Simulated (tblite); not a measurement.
# Run report: C$_{2}$H$_{8}$S$_{2}$Si, geometry relaxation

System: C$_{2}$H$_{8}$S$_{2}$Si, SMILES CSC[SiH2]S.
Method: GFN2-xTB geometry optimisation, gas phase (tblite 0.8.0).

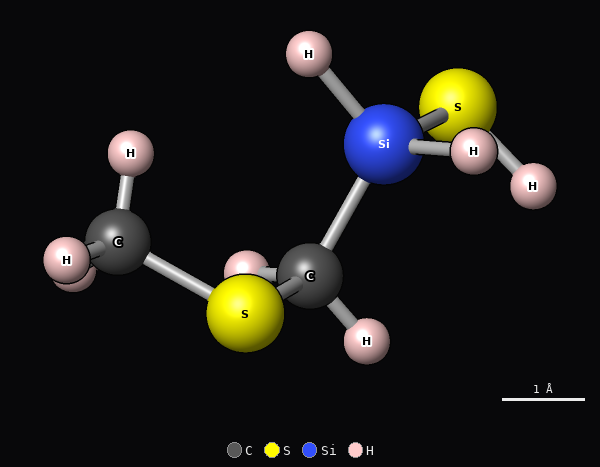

The structure as given in the input (ball-and-stick view, seen at a tilt). Bond lengths as drawn: C–H 1.09 to 1.10 Å, C–S 1.80 to 1.83 Å, C–Si 1.85 Å, H–S 1.34 Å, H–Si 1.48 to 1.49 Å and S–Si 2.14 Å.

### Input file
```
{"job": {"xc": "GFN2-xTB", "basis": "xTB", "kind": "relax"}, "charge": 0, "multiplicity": 1}
C     -2.322500     0.275000     0.005500
S     -1.257900    -0.508400     1.222100
C      0.181800    -0.929800     0.175800
Si     1.368800     0.490600     0.070900
S      3.024700    -0.093100    -1.158500
H     -3.277900     0.553800     0.485500
H     -2.551000    -0.411800    -0.813600
H     -1.864000     1.189500    -0.387800
H      0.669200    -1.798900     0.621500
H     -0.186800    -1.235600    -0.811300
H      0.737800     1.680600    -0.535500
H      1.921000     0.833800     1.412500
H      3.552500    -0.977700    -0.304800
```

The first line tells a small driver script what to run in tblite; the rest is the geometry in Å.

Machine: 1 CPU thread, shared host.

Launch command:
```bash
OMP_NUM_THREADS=1 python <driver script> task.json out
```

### What the program printed
```
step      E/eV     max force
  0    -451.43268    1.461
  1    -451.47890    0.545
  2    -451.48846    0.193
  3    -451.49148    0.166
  4    -451.49669    0.217
  5    -451.50016    0.200
  6    -451.50275    0.144
  7    -451.50423    0.092
  8    -451.50553    0.107
  9    -451.50688    0.113
 10    -451.50814    0.088
 11    -451.50900    0.068
 12    -451.50961    0.057
 13    -451.51024    0.066
 14    -451.51093    0.074
 15    -451.51153    0.059
 16    -451.51198    0.048
 17    -451.51236    0.051
 18    -451.51280    0.056
 19    -451.51329    0.061
 20    -451.51371    0.070
 21    -451.51406    0.058
 22    -451.51445    0.074
 23    -451.51494    0.086
 24    -451.51547    0.066
 25    -451.51590    0.047
 26    -451.51618    0.055
 27    -451.51647    0.053
 28    -451.51689    0.069
 29    -451.51745    0.083
 30    -451.51809    0.083
 31    -451.51873    0.083
 32    -451.51930    0.086
 33    -451.51973    0.055
 34    -451.52002    0.037
 35    -451.52002    0.037
 36    -451.52013    0.032
 37    -451.52036    0.037
 38    -451.52045    0.044
 39    -451.52063    0.040
 40    -451.52072    0.027
 41    -451.52083    0.031
 42    -451.52093    0.042
 43    -451.52106    0.041
 44    -451.52120    0.035
 45    -451.52136    0.035
 46    -451.52154    0.030
 47    -451.52171    0.034
 48    -451.52183    0.028
 49    -451.52191    0.030
 50    -451.52198    0.027
 51    -451.52206    0.026
 52    -451.52214    0.024
 53    -451.52222    0.025
 54    -451.52227    0.026
 55    -451.52233    0.022
 56    -451.52239    0.024
 57    -451.52245    0.018
 58    -451.52249    0.015
 59    -451.52253    0.019
 60    -451.52258    0.023
 61    -451.52263    0.026
 62    -451.52268    0.020
 63    -451.52273    0.016
 64    -451.52277    0.025
 65    -451.52284    0.033
 66    -451.52294    0.036
 67    -451.52307    0.035
 68    -451.52319    0.033
 69    -451.52330    0.038
 70    -451.52344    0.041
 71    -451.52361    0.041
 72    -451.52374    0.028
 73    -451.52381    0.021
 74    -451.52385    0.018
 75    -451.52389    0.025
 76    -451.52395    0.028
 77    -451.52402    0.023
 78    -451.52407    0.014
 79    -451.52410    0.017
 80    -451.52412    0.019
 81    -451.52416    0.018
 82    -451.52420    0.016
 83    -451.52422    0.013
 84    -451.52424    0.012
 85    -451.52425    0.010
 86    -451.52427    0.012
 87    -451.52429    0.013
 88    -451.52431    0.014
 89    -451.52433    0.015
 90    -451.52435    0.014
 91    -451.52438    0.016
 92    -451.52441    0.018
 93    -451.52444    0.012
 94    -451.52445    0.008
 95    -451.52446    0.009
 96    -451.52447    0.010
 97    -451.52449    0.014
 98    -451.52451    0.013
 99    -451.52453    0.012
100    -451.52454    0.013
101    -451.52456    0.013
102    -451.52458    0.017
103    -451.52460    0.014
104    -451.52461    0.008
105    -451.52463    0.009
106    -451.52464    0.011
107    -451.52466    0.013
108    -451.52467    0.010
109    -451.52468    0.005
110    -451.52468    0.005
111    -451.52469    0.009
112    -451.52470    0.014
113    -451.52472    0.016
114    -451.52473    0.012
115    -451.52475    0.008
116    -451.52476    0.008
117    -451.52477    0.010
118    -451.52477    0.008
119    -451.52478    0.005
120    -451.52478    0.004
```

### Trajectory as extended XYZ (Å, eV, eV/Å), 8 of the 12 frames kept, from step=0 to step=120
```
13
Properties=species:S:1:pos:R:3:forces:R:3 step=0 energy=-451.43268
C    -2.3225    0.2750    0.0055   -0.6460   0.4990  -0.3590
S    -1.2579   -0.5084    1.2221    0.0610  -0.1930   0.1830
C     0.1818   -0.9298    0.1758   -0.4410  -0.6860  -0.2860
Si    1.3688    0.4906    0.0709    0.4970   1.2600   0.5480
S     3.0247   -0.0931   -1.1585    0.2360  -0.1320   0.0110
H    -3.2779    0.5538    0.4855    0.5650  -0.2160  -0.0360
H    -2.5510   -0.4118   -0.8136    0.1480   0.0390   0.1380
H    -1.8640    1.1895   -0.3878   -0.0120  -0.2520   0.0980
H     0.6692   -1.7989    0.6215   -0.2250  -0.0140   0.0880
H    -0.1868   -1.2356   -0.8113   -0.0560  -0.0210   0.2320
H     0.7378    1.6806   -0.5355    0.2460  -0.3250   0.0310
H     1.9210    0.8338    1.4125   -0.2260  -0.1450  -0.4710
H     3.5525   -0.9777   -0.3048   -0.1480   0.1870  -0.1790
13
Properties=species:S:1:pos:R:3:forces:R:3 step=21 energy=-451.51406
C    -2.3195    0.2863   -0.0028   -0.0080   0.0160  -0.0170
S    -1.2823   -0.5475    1.2279    0.0240   0.0150  -0.0340
C     0.1660   -0.9516    0.1848    0.0040  -0.0120  -0.0070
Si    1.3726    0.5181    0.0936   -0.0140  -0.0340  -0.0140
S     3.0614   -0.0004   -1.1427   -0.0370   0.0120   0.0430
H    -3.2446    0.5622    0.4928    0.0150  -0.0140   0.0410
H    -2.5331   -0.4007   -0.8173    0.0130   0.0020  -0.0130
H    -1.8200    1.1773   -0.3711    0.0310  -0.0010  -0.0040
H     0.6238   -1.8183    0.6613    0.0050   0.0180   0.0150
H    -0.2139   -1.2740   -0.7845    0.0130   0.0120   0.0060
H     0.8049    1.6583   -0.6122   -0.0200  -0.0140   0.0150
H     1.8538    0.8361    1.4327   -0.0140   0.0100  -0.0210
H     3.5265   -0.9778   -0.3803   -0.0110  -0.0100  -0.0100
13
Properties=species:S:1:pos:R:3:forces:R:3 step=32 energy=-451.51930
C    -2.2881    0.3045   -0.0069   -0.0050  -0.0010   0.0050
S    -1.2690   -0.5559    1.2189    0.0540  -0.0490  -0.0450
C     0.1814   -0.9830    0.1869   -0.0230   0.0160   0.0060
Si    1.3458    0.5174    0.0932   -0.0140  -0.0170   0.0190
S     3.0760    0.0572   -1.1021   -0.0020  -0.0130   0.0060
H    -3.2028    0.5820    0.5072   -0.0020   0.0320  -0.0250
H    -2.5182   -0.3681   -0.8296    0.0200  -0.0010   0.0150
H    -1.7740    1.1909   -0.3678   -0.0110  -0.0100   0.0190
H     0.6430   -1.8342    0.6876   -0.0050   0.0410  -0.0160
H    -0.1915   -1.3235   -0.7789    0.0120   0.0010   0.0310
H     0.7423    1.6311   -0.6284    0.0170  -0.0320   0.0100
H     1.7739    0.8687    1.4424    0.0020   0.0070  -0.0210
H     3.4768   -1.0192   -0.4403   -0.0420   0.0260  -0.0030
13
Properties=species:S:1:pos:R:3:forces:R:3 step=54 energy=-451.52227
C    -2.2738    0.3011   -0.0051    0.0050   0.0030   0.0060
S    -1.2816   -0.6047    1.2103   -0.0020   0.0010   0.0080
C     0.1859   -0.9813    0.1916   -0.0030  -0.0060  -0.0050
Si    1.3306    0.5316    0.0942    0.0090   0.0000  -0.0010
S     3.0529    0.0509   -1.1006    0.0050   0.0030  -0.0080
H    -3.1903    0.5911    0.4984   -0.0030  -0.0050  -0.0090
H    -2.5008   -0.3507   -0.8449    0.0000   0.0080   0.0060
H    -1.7362    1.1837   -0.3377   -0.0050   0.0070  -0.0010
H     0.6682   -1.8189    0.6939    0.0000  -0.0030  -0.0020
H    -0.1700   -1.3310   -0.7766    0.0080  -0.0180  -0.0080
H     0.7305    1.6379   -0.6367   -0.0090   0.0060  -0.0060
H     1.7671    0.8963    1.4349   -0.0030   0.0140   0.0220
H     3.4132   -1.0381   -0.4396   -0.0020  -0.0100  -0.0030
13
Properties=species:S:1:pos:R:3:forces:R:3 step=65 energy=-451.52284
C    -2.2689    0.3044   -0.0039    0.0070   0.0000  -0.0010
S    -1.2809   -0.6158    1.2039   -0.0140  -0.0110   0.0280
C     0.1925   -0.9851    0.1917   -0.0010   0.0030   0.0010
Si    1.3255    0.5366    0.0968    0.0230   0.0110  -0.0070
S     3.0468    0.0468   -1.0976    0.0070   0.0040   0.0130
H    -3.1898    0.5863    0.4961    0.0050  -0.0110   0.0040
H    -2.4895   -0.3375   -0.8525    0.0000   0.0050  -0.0110
H    -1.7316    1.1924   -0.3215   -0.0020   0.0120  -0.0070
H     0.6790   -1.8171    0.6991    0.0000   0.0000   0.0120
H    -0.1522   -1.3437   -0.7773   -0.0080  -0.0010  -0.0090
H     0.7222    1.6384   -0.6399   -0.0020  -0.0090  -0.0060
H     1.7526    0.9189    1.4374   -0.0060  -0.0090  -0.0070
H     3.3899   -1.0568   -0.4502   -0.0080   0.0050  -0.0100
13
Properties=species:S:1:pos:R:3:forces:R:3 step=87 energy=-451.52429
C    -2.2506    0.3135    0.0015   -0.0020   0.0030  -0.0010
S    -1.2841   -0.6440    1.1972    0.0100  -0.0010   0.0080
C     0.2050   -0.9927    0.2010    0.0010   0.0020  -0.0010
Si    1.3130    0.5475    0.0909   -0.0070  -0.0010   0.0040
S     3.0663    0.0662   -1.0569    0.0020  -0.0030  -0.0080
H    -3.1931    0.5492    0.4844   -0.0080  -0.0080   0.0030
H    -2.4288   -0.2890   -0.8849    0.0000  -0.0030  -0.0080
H    -1.7268    1.2289   -0.2547    0.0070   0.0090  -0.0010
H     0.7033   -1.8058    0.7280   -0.0030   0.0030  -0.0020
H    -0.1248   -1.3746   -0.7649    0.0000   0.0060   0.0000
H     0.7036    1.6220   -0.6809    0.0010  -0.0050  -0.0010
H     1.7016    0.9623    1.4332   -0.0010  -0.0010   0.0020
H     3.3110   -1.1155   -0.5115    0.0000  -0.0010   0.0040
13
Properties=species:S:1:pos:R:3:forces:R:3 step=98 energy=-451.52451
C    -2.2454    0.3150    0.0045   -0.0040   0.0010  -0.0010
S    -1.2812   -0.6433    1.2012    0.0100  -0.0080   0.0000
C     0.2064   -0.9912    0.2028   -0.0020  -0.0010   0.0000
Si    1.3115    0.5502    0.0896   -0.0050  -0.0080  -0.0040
S     3.0658    0.0610   -1.0533    0.0050   0.0030  -0.0030
H    -3.1993    0.5270    0.4759   -0.0050   0.0020   0.0030
H    -2.4002   -0.2781   -0.8926    0.0010  -0.0030  -0.0060
H    -1.7324    1.2421   -0.2315   -0.0030   0.0070   0.0020
H     0.7068   -1.8046    0.7274   -0.0050   0.0030   0.0000
H    -0.1256   -1.3715   -0.7630    0.0020   0.0000   0.0020
H     0.7029    1.6166   -0.6934   -0.0030   0.0060  -0.0010
H     1.6902    0.9725    1.4322    0.0080   0.0030   0.0020
H     3.2960   -1.1277   -0.5175    0.0010  -0.0040   0.0060
13
Properties=species:S:1:pos:R:3:forces:R:3 step=120 energy=-451.52478
C    -2.2499    0.3174    0.0087    0.0010   0.0000   0.0030
S    -1.2826   -0.6459    1.1999    0.0000   0.0000  -0.0020
C     0.2060   -0.9885    0.2018    0.0010  -0.0020  -0.0010
Si    1.3139    0.5504    0.0817   -0.0020   0.0010   0.0010
S     3.0669    0.0460   -1.0578   -0.0030   0.0010   0.0010
H    -3.2158    0.4969    0.4695    0.0010   0.0000   0.0020
H    -2.3769   -0.2592   -0.9035    0.0020   0.0030   0.0000
H    -1.7557    1.2618   -0.1981    0.0010   0.0000  -0.0020
H     0.7076   -1.8002    0.7277   -0.0020  -0.0030   0.0020
H    -0.1243   -1.3715   -0.7635   -0.0020  -0.0010  -0.0020
H     0.7062    1.6156   -0.7040    0.0000  -0.0010  -0.0010
H     1.7005    0.9781    1.4207    0.0000   0.0000  -0.0020
H     3.2996   -1.1328   -0.5008    0.0010   0.0020   0.0010
```

### Key numbers

```csv
quantity,value
outcome,converged
total energy,−451.5248 eV
wall time,0.54 s
peak memory,0.18 GiB
```

Hardware used: one thread of Arm Neoverse V2. The machine was shared with other jobs.
